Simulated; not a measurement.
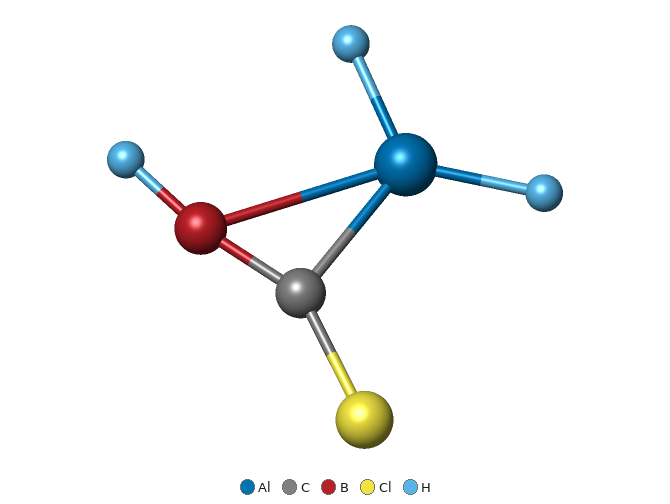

The computed structure is the end point of a PBE0-D4/def2-TZVP optimisation. No frequency run is at hand to confirm it as a minimum. Properties computed with RKS PBE0-D4/def2-TZVPP.

Computed properties:

The species is CH₃AlBCl.
- HOMO energy (Kohn–Sham orbital): −7.04 eV
- LUMO energy (Kohn–Sham orbital): −1.63 eV
- HOMO–LUMO gap: 5.41 eV
- dispersion correction: −12.9 kJ/mol

The PBE0-D4/def2-TZVPP run behind this (7 atoms in its input) took 2.6 s (wall time) on 2 threads of Arm Neoverse V2. The host was shared with other jobs. The program was a development build.
